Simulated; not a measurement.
Ir: geometry relaxation

System: Ir (Fm-3m, 1 atom in the cell).
Method: DFT, PBE, PAW with the program's default frozen-core files, scalar-relativistic, no spin polarisation.

The structure was built on a prototype by a generator; it need not be a known phase. It belongs to a series of runs on one base structure; here: bulk cell relaxed. Figures and captions count atoms from 1; the log counts them from 0 in places.

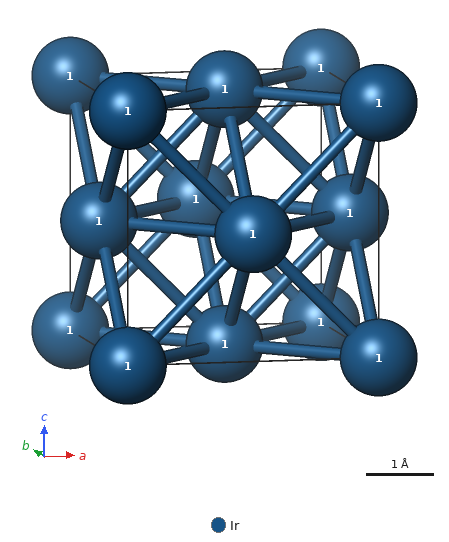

**Figure 1.** The starting structure (ball-and-stick view of the cell 4 times as large as that of the calculation, set on its symmetry axes, seen slightly off an axis; atoms are numbered from 1 in the order of the input). An atom can appear more than once, as a periodic image.

**Input file**
```yaml
crystal:
  lattice:
    - [0.0, 1.93574972, 1.93574972]
    - [1.93574972, 0.0, 1.93574972]
    - [1.93574972, 1.93574972, 0.0]
  atoms:
    - { symbol: Ir, position: [0.0, 0.0, 0.0] }
kpoints:
  mp_grid: { grid: [19, 19, 19] }
scf:
  occupations: { method: fermi_dirac, width: 0.1 }
hamiltonian:
  xc: pbe
  pseudopotentials: { kind: paw }
output:
  forces: true
  stress: true
relax:
  f_tol: 0.005
  max_steps: 40
  cell: {}
```

Launched with:
```bash
dft run input.yaml --threads 2 --pin off --max-ram 4096MiB --backend cpu --events-out ev --progress --plain --runs-dir out
```

**Log**
```
Engine: dft, x86_64-unknown-linux-gnu
Pseudopotentials: kind: paw
Pseudopotential: Ir, paw, valence charge 17, recommended cutoff 420 eV (normal), Ir.paw
Functional definition: PBE
  parameter kappa = 0.804
  parameter beta = 0.06672455060314922
  exchange = pbe_x(kappa = kappa, mu = beta*pi^2/3)
  correlation = pbe_c(beta = beta)
Crystal: 1 atoms, lattice volume = 14.507 Å³
Basis set: ecut = 420 eV, 283 PW (Γ), exchange–correlation on 40×40×40 points (8 copies of the dense FFT grid, shifted against one another)
Bands: 13, of which v1, the nominal top of the filled ones, is band 9 counted from 1 (8 counted from 0)
Symmetry: 48 space group operations
Space group: Fm-3m (ITA 225), of the structure as read, at distance tolerance 2.4e-5 Å
k-points: 220 of 6859
Non-local potential: Ir, projectors of the file, l = 0: 3, l = 1: 2, l = 2: 2, l = 3: 1
PAW form: soft (Blöchl's): semilocal exchange-correlation on the pseudo side does not see the compensation charge
PAW one-centre angular grid: Ir, 590 points (default); XC on 64 Gauss nodes
Initial density: superposition of atomic densities (neutral atoms: chi_scale 0, normalization atom), corrected by the library's trained network
Initial wavefunctions: pseudopotential atomic-orbital guess
Functional: x = pbe(κ = 0.804, μ = 0.2195149727645171), c = pbe(β = 0.06672455060314922)
SCF iter   1: F=—  HF=-11935.320974 eV  |F-HF|=—  |Δ(HF+E_count)|=         —  Δρ=3.90e-3  dr2=2.92e-4  ethr=1.77e-3  ⟨swp⟩=5.0  Hψ=14313  notcnv=0
preconditioner: auto → none  [metal: Δε(μ)=0.012 eV  Ē_g=13.933 eV  σ=0.100 eV  W_gap=0.03  n_scr=0 (ndim 8)  ℏωp=29.2 eV  f_vac=0.000  D(μ)=1.13/eV (n_scr^D=14)]
SCF iter   2: F=—  HF=-11935.321685 eV  |F-HF|=—  |Δ(HF+E_count)|=   7.12e-4  Δρ=2.02e-3  dr2=8.10e-5  ethr=1.71e-6  ⟨swp⟩=2.5  Hψ=6052  notcnv=0
SCF iter   3: F=—  HF=-11935.321999 eV  |F-HF|=—  |Δ(HF+E_count)|=   3.13e-4  Δρ=4.57e-4  dr2=2.62e-5  ethr=4.76e-7  ⟨swp⟩=2.0  Hψ=3910  notcnv=0
SCF iter   4: F=—  HF=-11935.321992 eV  |F-HF|=—  |Δ(HF+E_count)|=   6.21e-6  Δρ=8.68e-5  dr2=8.60e-7  ethr=1.54e-7  ⟨swp⟩=2.3  Hψ=4033  notcnv=0
iter 5 did not close the SCF: its close was put off for the readings that it lacked (scf_convergence_deferred on its scf_iter line)
SCF iter   5: F=-11935.321992 eV  HF=-11935.321992 eV  |F-HF|=4.06e-8  |Δ(HF+E_count)|=   2.54e-7  Δρ=3.35e-5  dr2=9.65e-8  ethr=5.06e-9  ⟨swp⟩=1.9  Hψ=3715  notcnv=0
SCF iter   6: F=-11935.321992 eV  HF=-11935.321992 eV  |F-HF|=1.04e-9  |Δ(HF+E_count)|=   1.65e-8  Δρ=3.31e-6  dr2=1.39e-9  ethr=5.68e-10  ⟨swp⟩=2.4  Hψ=9425  notcnv=0
SCF 1 converged in 6 iterations: F = -11935.321992 eV  dr2 = 1.39e-9
  greatest PAW one-centre occupation: 1.000 electrons in one spin orbital (limit 2), on the Ir atom at site 0 (counted from 0), in its partial waves of l = 0
relax step   1: F+E_penalty+E_count = -11935.32199205 eV  Δ(F+E_penalty+E_count) = +0.000e0 eV  max|allowed force component| = 0.000e0 eV/Å  Δτ_max = 0.0000 Å  P = +0.176 GPa  Ω = 14.507 Å³  (6 SCF iters, dr2 threshold 1.00e-7 eV, accepted)
Crystal: 1 atoms, lattice volume = 14.528 Å³
Initial density: handed on by an earlier stage of this run
Initial wavefunctions: those handed on with the density
iter 1 solved again at ethr=1.78e-9 eV; its pass at ethr=3.10e-3 eV (dr2=3.02e-7 eV) is discarded
SCF iter   1: F=—  HF=-11935.321972 eV  |F-HF|=—  |Δ(HF+E_count)|=         —  Δρ=6.48e-5  dr2=3.76e-7  ethr=1.78e-9  ⟨swp⟩=2.3  Hψ=18596  notcnv=0
preconditioner: auto → none  [metal: Δε(μ)=0.011 eV  Ē_g=13.916 eV  σ=0.100 eV  W_gap=0.03  n_scr=0 (ndim 8)  ℏωp=29.2 eV  f_vac=0.000  D(μ)=1.13/eV (n_scr^D=14)]
SCF iter   2: F=-11935.321971 eV  HF=-11935.321971 eV  |F-HF|=1.78e-8  |Δ(HF+E_count)|=   4.01e-7  Δρ=2.75e-5  dr2=2.90e-8  ethr=4.54e-10  ⟨swp⟩=2.3  Hψ=9731  notcnv=0
SCF 2 converged in 2 iterations: F = -11935.321971 eV  dr2 = 2.90e-8
relax step   2: F+E_penalty+E_count = -11935.32197137 eV  Δ(F+E_penalty+E_count) = +2.067e-5 eV  max|allowed force component| = 0.000e0 eV/Å  Δτ_max = 0.0000 Å  P = -0.327 GPa  Ω = 14.528 Å³  energy of the carried Pulay correction = -1.069e-5 eV  (2 SCF iters, dr2 threshold 7.72e-8 eV, rejected (line search))
Crystal: 1 atoms, lattice volume = 14.514 Å³
iter 1 solved again at ethr=7.40e-10 eV; its pass at ethr=3.10e-3 eV (dr2=1.26e-7 eV) is discarded
SCF iter   1: F=—  HF=-11935.321993 eV  |F-HF|=—  |Δ(HF+E_count)|=         —  Δρ=3.42e-5  dr2=1.68e-7  ethr=7.40e-10  ⟨swp⟩=2.4  Hψ=18722  notcnv=0
preconditioner: auto → none  [metal: Δε(μ)=0.011 eV  Ē_g=13.927 eV  σ=0.100 eV  W_gap=0.03  n_scr=0 (ndim 8)  ℏωp=29.2 eV  f_vac=0.000  D(μ)=1.13/eV (n_scr^D=14)]
SCF iter   2: F=—  HF=-11935.321992 eV  |F-HF|=—  |Δ(HF+E_count)|=   4.11e-7  Δρ=5.71e-6  dr2=2.15e-9  ethr=7.40e-10  ⟨swp⟩=2.2  Hψ=4395  notcnv=0
SCF iter   3: F=—  HF=-11935.321992 eV  |F-HF|=—  |Δ(HF+E_count)|=  4.42e-10  Δρ=2.35e-6  dr2=2.23e-10  ethr=1.27e-11  ⟨swp⟩=2.7  Hψ=4441  notcnv=0
SCF iter   4: F=-11935.321992 eV  HF=-11935.321992 eV  |F-HF|=3.64e-12  |Δ(HF+E_count)|=  8.19e-11  Δρ=1.31e-7  dr2=5.74e-13  ethr=1.00e-12  ⟨swp⟩=3.9  Hψ=12096  notcnv=0
SCF 3 converged in 4 iterations: F = -11935.321992 eV  dr2 = 5.74e-13
relax step   3: F+E_penalty+E_count = -11935.32199235 eV  Δ(F+E_penalty+E_count) = -3.067e-7 eV  max|allowed force component| = 0.000e0 eV/Å  Δτ_max = 0.0000 Å  P = -0.000 GPa  Ω = 14.514 Å³  energy of the carried Pulay correction = -3.738e-6 eV  (4 SCF iters, accepted)
Initial wavefunctions: pseudopotential atomic-orbital guess (no wavefunctions were taken with the density)
iter 1 solved again at ethr=3.99e-8 eV; its pass at ethr=3.10e-3 eV (dr2=6.79e-6 eV) is discarded
SCF iter   1: F=—  HF=-11935.321993 eV  |F-HF|=—  |Δ(HF+E_count)|=         —  Δρ=7.79e-7  dr2=2.54e-11  ethr=3.99e-8  ⟨swp⟩=3.0  Hψ=21873  notcnv=0
eigensolver tolerance schedule: the retry pair's looser diagonalisation over-reported the residual by 267339.07 of it (diagonalisation noise at an unbounded share of the residual, at the tolerance the schedule requests for it); recorded, not acted on — ethr = c·dr2/N_el stays at c = 1.0e-1
SCF iter   2: F=—  HF=-11935.321994 eV  |F-HF|=—  |Δ(HF+E_count)|=   7.64e-7  Δρ=3.86e-7  dr2=8.50e-12  ethr=1.00e-12  ⟨swp⟩=3.9  Hψ=14444  notcnv=0
SCF iter   3: F=-11935.321994 eV  HF=-11935.321994 eV  |F-HF|=0.00e0  |Δ(HF+E_count)|=  9.09e-12  Δρ=2.13e-7  dr2=1.21e-12  ethr=1.00e-12  ⟨swp⟩=3.1  Hψ=10242  notcnv=0
SCF 4 converged in 3 iterations: F = -11935.321994 eV  dr2 = 1.21e-12
relax step   4: F+E_penalty+E_count = -11935.32199350 eV  Δ(F+E_penalty+E_count) = -1.149e-6 eV  max|allowed force component| = 0.000e0 eV/Å  Δτ_max = 0.0000 Å  P = -0.000 GPa  Ω = 14.514 Å³  stress off target by 1.34e-4 GPa  SCF on the basis re-selected at this cell (its energy is not comparable with the rows above)  (3 SCF iters)
```

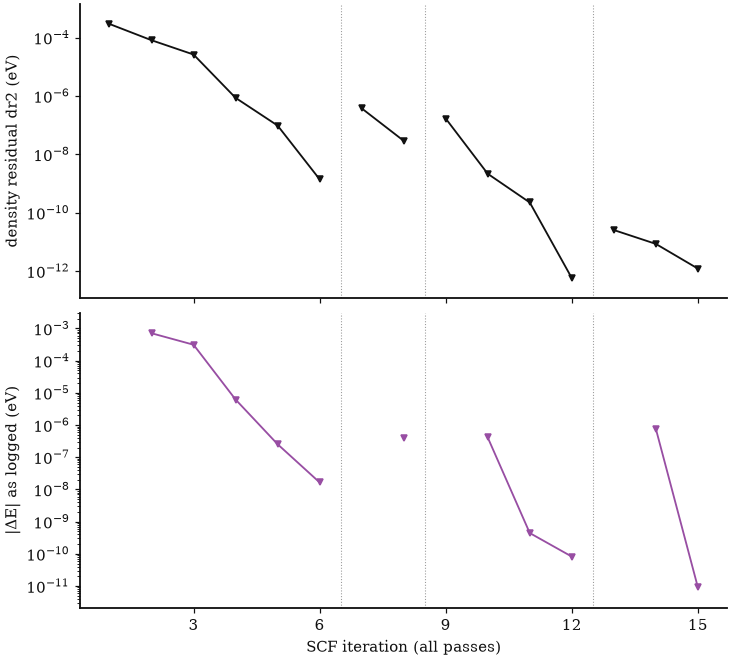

**Figure 2.** Convergence of the self-consistent field: density residual dr2 and size of the energy change against the SCF iteration. The dotted lines part the SCF passes of the relaxation: geometry steps, rejected trials and re-solves on a re-selected basis. The passes take 6, 2, 4 and 3 iterations.

```
basis re-selected at this cell: Δ(F+E_penalty+E_count) = -1.149e-6 eV, ΔP = +0.000 GPa vs the last step (what re-selecting the basis moved, of the pressure what is left beyond the Pulay correction that the steps carried, after the strain that the cell walked since its last selection, with what the two solves' SCF thresholds leave and, on support functions, any second-order correction that the steps lacked; it is no measure of the basis error at this ecutwfc). This SCF's stress stands 1.34e-4 GPa from its target on what of the cell is left free (relax.cell.stress_tol is 5.00e-2 GPa) and its largest allowed force component is 0.00e0 eV/Å (relax.f_tol is 5.00e-3 eV/Å): within both
SCF converged after 3 iterations
Free energy (F): -11935.321994 eV
Harris-Foulkes:  -11935.321994 eV  (|F-HF|=0.00e0)
Internal energy: -11935.286106 eV  (E = F + TS)
E sigma→0 (E₀):  -11935.304050 eV
Entropy (-TS):   -0.035887 eV (-35.887 meV/atom)
Fermi energy:    24.988999 eV
--- Per-component energies (eV) ---
  E_band       = -94.311112
  E_kinetic    = 622.424216
  E_local      = -1093.134150  (includes V_loc(G=0)·N_el)
  E_nonlocal   = 72.541460
  E_hartree    = 417.762576
  E_xc         = -267.820173
  E_vxc        = -299.899459  (∫ρ·V_xc dr)
  E_paw        = -9223.330707  (= ΣΔE_a)
  E_vpaw       = -231.768362  (= ΣTr[D̂ρ^β])
  E_aug_tail   = 0.000054  (compensation charges beyond the density's cutoff)
  E_ewald      = -2463.729381
  E_smearing   = -0.035887  (= −TS)
  E_closure    = -0.000000  (closes the sum)
  Σ components = -11935.321994   (vs F -11935.321994, Δ=0.00e0)
--- Forces (eV/Å), atoms counted from 1 ---
  atom   1  Ir     0.00000000     0.00000000    -0.00000000
  max |Σ_I F_I| component: 8.55e-31 eV/Å
--- Stress (GPa, compression-positive) ---
       -0.000134      -0.000000       0.000000
       -0.000000      -0.000134      -0.000000
       -0.000000      -0.000000      -0.000134
  P = ⅓ Tr σ = -0.0001 GPa (-0.001 kbar)
--- Relaxed structure (3 steps of the walk, 2 accepted, 1 SCFs on fresh bases) ---
  F+E_penalty+E_count = -11935.32199350 eV   max|allowed force component| = 0.000e0 eV/Å   (the final SCF, on the basis selected at the relaxed cell)
  cell:  # Å, volume = 14.5144 Å³
    - [-5.732293537007537e-35, 1.9360783294187283, 1.9360783294187283]
    - [1.9360783294187283, 4.4584505287836414e-35, 1.9360783294187283]
    - [1.9360783294187283, 1.9360783294187283, -2.5476860164477947e-35]
  atoms:
    - { symbol: Ir, position: [0.0, 0.0, 0.0] }
```

**Trajectory as extended XYZ (Å, eV, eV/Å), 4 frames, from step=1 to step=4**
```
1
Lattice="0.0000 1.9358 1.9358 1.9358 0.0000 1.9358 1.9358 1.9358 0.0000" Properties=species:S:1:pos:R:3:forces:R:3 step=1 energy=-11935.32199 pressure_GPa=0.18
Ir    0.0000    0.0000    0.0000    0.0000   0.0000   0.0000
1
Lattice="0.0000 1.9367 1.9367 1.9367 0.0000 1.9367 1.9367 1.9367 0.0000" Properties=species:S:1:pos:R:3:forces:R:3 step=2 energy=-11935.32197 pressure_GPa=-0.33 accepted=F
Ir    0.0000    0.0000    0.0000    0.0000   0.0000   0.0000
1
Lattice="0.0000 1.9361 1.9361 1.9361 0.0000 1.9361 1.9361 1.9361 0.0000" Properties=species:S:1:pos:R:3:forces:R:3 step=3 energy=-11935.32199 pressure_GPa=-0.00
Ir    0.0000    0.0000    0.0000    0.0000   0.0000   0.0000
1
Lattice="0.0000 1.9361 1.9361 1.9361 0.0000 1.9361 1.9361 1.9361 0.0000" Properties=species:S:1:pos:R:3:forces:R:3 step=4 energy=-11935.32199 pressure_GPa=-0.00
Ir    0.0000    0.0000    0.0000    0.0000   0.0000   0.0000
```

**Key numbers**

| quantity | value |
| --- | --- |
| outcome | converged |
| space group (tolerance 0.01 Å) | Fm-3m (225) |
| electrons treated | 17 |
| free energy | −11935.3220 eV |
| Fermi energy | 24.989 eV |
| pressure | 0.00 GPa |
| final volume | 14.51 Å³ |
| largest force (length of the vector) at the end | under 0.001 eV/Å |
| final cell | a = 2.738 Å, b = 2.738 Å, c = 2.738 Å, α = 60.00°, β = 60.00°, γ = 60.00° |
| hardware | 2 threads of AMD EPYC (Zen 5), 32 GiB of memory available, shared host |
| wall time | 1.7 s (CPU time 3.1 s) |
| peak memory | 0.38 GiB |

**Remarks**

Spin–orbit coupling is left out, which matters for Ir.
